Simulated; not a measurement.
**BLYP/cc-pVDZ run of SiCNClF2 (SMILES N#C[Si](F)(F)Cl)**

What is the vertical ionisation energy of SiCNClF2 at BLYP/cc-pVDZ? 

The calculation is run with an electronic-structure code.

134 further runs of the same task are left out: 4 that didn't finish, 130 set aside as unsound or not needed. Runs told in other sessions of the task aren't counted.

## 1. Starting point

SiCNClF2: 6 atoms, total charge 0, spin state singlet. SMILES: `N#C[Si](F)(F)Cl`. The coordinates come from a PBE0-D4/def2-TZVP relaxation.

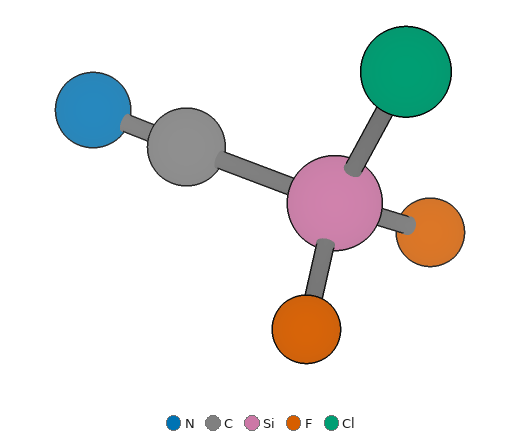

Viewed from a chosen angle; nitrogen blue, carbon grey, silicon pink, fluorine orange, chlorine teal.

## 2. A single-point energy at BLYP/cc-pVDZ

The input, in.yaml:

```yaml
crystal:
  periodic: [false, false, false]
  atoms:
    - symbol: N
      position_ang: [1.925400, -1.092200, 1.077400]
    - symbol: C
      position_ang: [1.030100, -0.609300, 0.540000]
    - symbol: Si
      position_ang: [-0.394400, 0.176700, -0.290300]
    - symbol: F
      position_ang: [-1.487900, -0.920300, -0.527700]
    - symbol: F
      position_ang: [0.087600, 0.719200, -1.679000]
    - symbol: Cl
      position_ang: [-1.118900, 1.661900, 0.833400]
basis:
  gaussian:
    orbitals: cc-pVDZ
hamiltonian:
  xc: {name: BLYP}
output: {orbitals: {seedname: orbitals}}
magnetization:
  spin_polarized: false
  initial_magnetization: 0
accuracy: high
```

On the command line:

```sh
dft run in.yaml --threads 1 --pin off --max-ram 3480MiB --events-out events.jsonl --progress --plain --runs-dir runs
```

The program printed:

```text
Warning: RAYON_NUM_THREADS=1 ignored (pool sized by the plan → 1); use --threads N
Functional definition: BLYP
  name "BLYP"
  parameter beta = 0.0042
  parameter a = 0.04918
  parameter b = 0.132
  parameter c = 0.2533
  parameter d = 0.349
  exchange = b88_x(beta = beta)
  correlation = lyp_c(a = a, b = b, c = c, d = d)
1986 factors; integrals over basis functions are off by at most 3.1e-9 eV
mean field evaluation 1: about -28357.1587 eV, gradient 5.9e1 eV
mean field evaluation 2: about -28333.0240 eV, gradient 1.2e2 eV
mean field evaluation 4: about -28363.7125 eV, gradient 7.8e0 eV
mean field evaluation 8: about -28363.8169 eV, gradient 8.1e-1 eV
mean field evaluation 16: about -28363.8186 eV, gradient 9.1e-5 eV
mean field -28363.81864001 eV, -1042.3511093335 hartree, gradient 1.2e-8 eV, S^2 0.000000; 0 other end points of the search recorded, 0 dependent functions left out
reference -28363.81868918 eV, -1042.3511111406 hartree; 31, 31 occupied and 61, 61 virtual orbitals, 1986 factors
Total energy: -28363.81868918 eV, -1042.3511111406 hartree
```

Wall time 7.8 s (1 thread of Arm Neoverse V1, shared host); peak memory 0.23 GiB.

## 3. The doublet cation

The input, input.yaml:

```yaml
crystal:
  periodic: [false, false, false]
  atoms:
    - {symbol: N, position_ang: [1.925400, -1.092200, 1.077400]}
    - {symbol: C, position_ang: [1.030100, -0.609300, 0.540000]}
    - {symbol: Si, position_ang: [-0.394400, 0.176700, -0.290300]}
    - {symbol: F, position_ang: [-1.487900, -0.920300, -0.527700]}
    - {symbol: F, position_ang: [0.087600, 0.719200, -1.679000]}
    - {symbol: Cl, position_ang: [-1.118900, 1.661900, 0.833400]}
basis:
  gaussian: {orbitals: cc-pVDZ}
total_charge: 1
magnetization: {spin_polarized: true, initial_magnetization: 1}
hamiltonian: {xc: {name: BLYP}}
accuracy: high
output: {orbitals: {seedname: orbitals}}
```

On the command line:

```sh
dft run input.yaml --threads 1 --pin off --max-ram 3480MiB --events-out events.jsonl --progress --plain --runs-dir runs
```

The program printed:

```text
Warning: RAYON_NUM_THREADS=1 ignored (pool sized by the plan → 1); use --threads N
[... 9 set-up lines as earlier in the session ...]
1988 factors; integrals over basis functions are off by at most 3.1e-9 eV
mean field evaluation 1: about -28335.8059 eV, gradient 6.2e1 eV
mean field evaluation 2: about -28206.3459 eV, gradient 1.7e2 eV
mean field evaluation 4: about -28340.6581 eV, gradient 4.3e1 eV
mean field evaluation 8: about -28349.7546 eV, gradient 1.5e1 eV
mean field evaluation 16: about -28351.8226 eV, gradient 1.4e-1 eV
mean field evaluation 32: about -28349.8993 eV, gradient 1.4e1 eV
mean field evaluation 64: about -28350.6170 eV, gradient 5.0e0 eV
mean field evaluation 96: about -28351.6561 eV, gradient 4.3e0 eV
mean field -28351.82328920 eV, -1041.9102883220 hartree, gradient 2.7e-8 eV, S^2 0.754257; 10 other end points of the search recorded, 0 dependent functions left out
reference -28351.82333829 eV, -1041.9102901260 hartree; 31, 30 occupied and 61, 62 virtual orbitals, 1988 factors
Total energy: -28351.82333829 eV, -1041.9102901260 hartree
```

Run time: 50 s. Hardware: 1 thread of Arm Neoverse V1, shared host; peak memory 0.32 GiB.

## 4. Summary of results

At BLYP/cc-pVDZ:

| quantity | value |
| --- | --- |
| singlet SiCNClF2: total energy | -1042.35111 Eh |
| singlet SiCNClF2: HOMO energy | -8.64 eV |
| singlet SiCNClF2: LUMO energy | -1.88 eV |
| singlet SiCNClF2: HOMO–LUMO gap | 6.76 eV |
| doublet cation: total energy | -1041.91029 Eh |
| doublet cation: HOMO energy (highest over α and β) | -15.31 eV |
| doublet cation: ⟨S²⟩ | 0.754 |
| vertical ionisation energy (to the doublet cation) | 11.995 eV |

**Reading.** The vertical ionisation energy comes to 12.00 eV (1157 kJ/mol). The negative HOMO energy of the first species, 8.64 eV, lies 3.35 eV below that difference.
